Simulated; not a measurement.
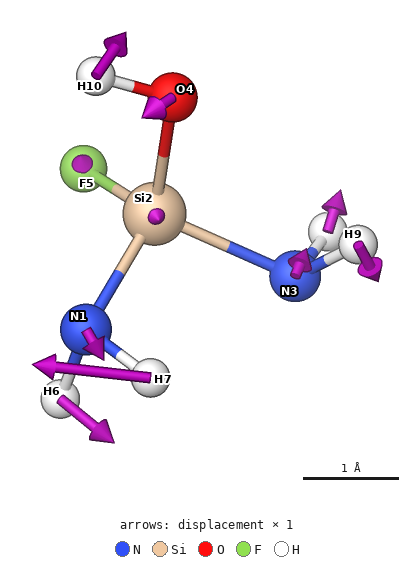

A relaxation of SiN2H5OF (coarse preliminary run). The starting structure is drawn; purple arrows show the displacements, at their true length. The two geometries are superimposed by the best rigid fit.

A ball-and-stick model, seen at a tilt.

The start comes from a force field.

All numbers below come from an electronic-structure code, RKS PBE-D4/def2-SVP.

The input:
```yaml
crystal:
  periodic: [false, false, false]
  atoms:
    - {symbol: N, position_ang: [-0.244400, 1.374400, -0.323500]}
    - {symbol: Si, position_ang: [-0.024200, -0.216100, -0.403700]}
    - {symbol: N, position_ang: [-0.568600, -0.694800, 1.083600]}
    - {symbol: O, position_ang: [1.655300, -0.449900, -0.478700]}
    - {symbol: F, position_ang: [-0.824800, -0.922300, -1.579800]}
    - {symbol: H, position_ang: [-1.296800, 1.563100, -0.426900]}
    - {symbol: H, position_ang: [-0.062000, 1.701600, 0.623000]}
    - {symbol: H, position_ang: [-0.864400, -1.621400, 0.989100]}
    - {symbol: H, position_ang: [0.303400, -0.788200, 1.708300]}
    - {symbol: H, position_ang: [2.009600, 0.002400, -1.188600]}
basis:
  gaussian: {orbitals: def2-SVP}
hamiltonian: {xc: pbe, dispersion: d4}
relax: {f_tol: 0.03, max_steps: 200}
```

Q: Describe the change and its energy.

A: The energy falls by 1.411 eV in 20 accepted moves (23 points after the start). The largest force component goes from 5.4 to 0.023 eV/Å. The line search rejected the trial steps at points 7, 16, 22 of the run, counted from 0. The atom that moves furthest after the best rigid fit is H7 (1.27 Å). Largest moves by element: H 1.27 Å, O 0.48 Å, N 0.38 Å, F 0.26 Å, Si 0.18 Å. Near-neighbour distances that change, for instance: N1–Si2 1.608 → 1.706 Å, Si2–N3 1.655 → 1.721 Å, Si2–F5 1.588 → 1.648 Å, O4–H10 0.913 → 0.972 Å. Among the angles between lasting bonds that change: Si2–N3–H9 106.3° → 120.0°, Si2–N1–H6 107.6° → 121.0°, Si2–N3–H8 106.7° → 119.9°. Among other motions, groups turn about Si2–O4 by about 100°.

Timing: a run of the calculation behind this (10 atoms in its input) needed 25 s on 4 threads of Arm Neoverse V1. The command was `dft run in.yaml --threads 4 --pin off --events-out ev --progress --plain --max-ram 10444MiB`. The host was shared with other jobs. The program was a development build.
